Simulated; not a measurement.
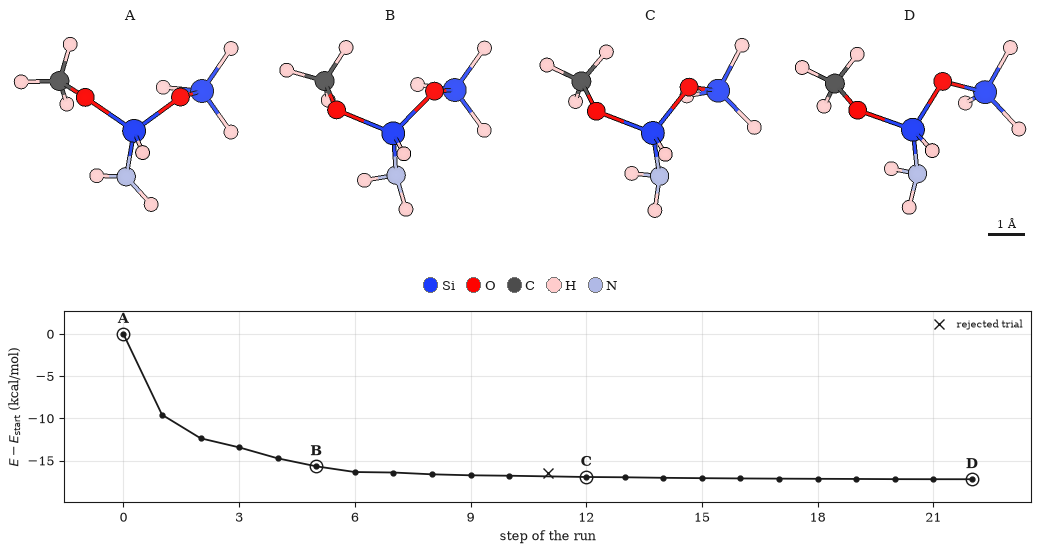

Frames of a relaxation of CH9NO2Si2, marked on the history of the run. Style: ball-and-stick. Shown at a tilt.

The run prepares the start of a later molecular dynamics calculation, from a guessed geometry.

All numbers below come from an electronic-structure code, RKS PBE/STO-3G. Settings: no spin polarisation; force threshold 0.02 eV/Å; at most 40 steps.

Q: Describe the path.

A: An H atom moves most after the best rigid fit: 0.86 Å. By element the largest moves are H 0.86 Å, O 0.77 Å, N 0.42 Å, C 0.26 Å, Si 0.23 Å. Some distances before and after: O–Si 1.680 → 1.733 Å, C–O 1.420 → 1.471 Å, N–Si 1.819 → 1.788 Å, O–Si 1.679 → 1.703 Å. Bond angles that change, for instance: H–N–H 120.0° → 103.3°, Si–O–C 125.0° → 110.7°, Si–N–H 120.0° → 110.1°. Among other motions, groups turn about O–Si by about 50°, C–O by about 45°, O–Si by about 30°. After 21 accepted moves (22 points after the start) the energy has fallen by 17.2 kcal/mol. Largest force component: 2.6 eV/Å at the start, 0.017 eV/Å at the end. The line search rejected the trial step at point 11 of the run, counted from 0. From step 0 to 5: an H atom moves most (0.48 Å), energy −15.7 kcal/mol. From step 5 to 12: an H atom moves most (0.45 Å), energy −1.27 kcal/mol. From step 12 to 22: an H atom moves most (0.58 Å), energy −0.26 kcal/mol.

```csv
step,"E − E(0), kcal/mol","largest force component, eV/Å",note
0,0.00,2.5552,
1,-9.56,1.2221,
2,-12.35,0.6057,
3,-13.43,0.5037,
4,-14.73,0.9583,
5,-15.67,0.6198,
6,-16.35,0.1953,
7,-16.41,0.2023,
8,-16.62,0.0967,
9,-16.74,0.2464,
10,-16.79,0.4091,
11,-16.52,0.8465,rejected
12,-16.94,0.0690,
13,-16.97,0.0770,
14,-17.03,0.0715,
15,-17.08,0.0965,
16,-17.11,0.0965,
17,-17.13,0.1158,
18,-17.15,0.1077,
19,-17.17,0.0751,
20,-17.19,0.0222,
21,-17.20,0.0266,
22,-17.20,0.0168,
```

Limits of the set-up: STO-3G is a minimal basis, so the numbers are rough.

Cost: the PBE/STO-3G relaxation behind this (15 atoms in its input) took 80 s on one thread of Arm Neoverse V2, with a peak memory of 0.16 GiB. Launch command: `dft run input.yaml --threads 1 --pin off --max-ram 2048MiB --backend cpu --events-out ev --progress --plain --runs-dir out`. The host was shared with other jobs. The program was a development build.
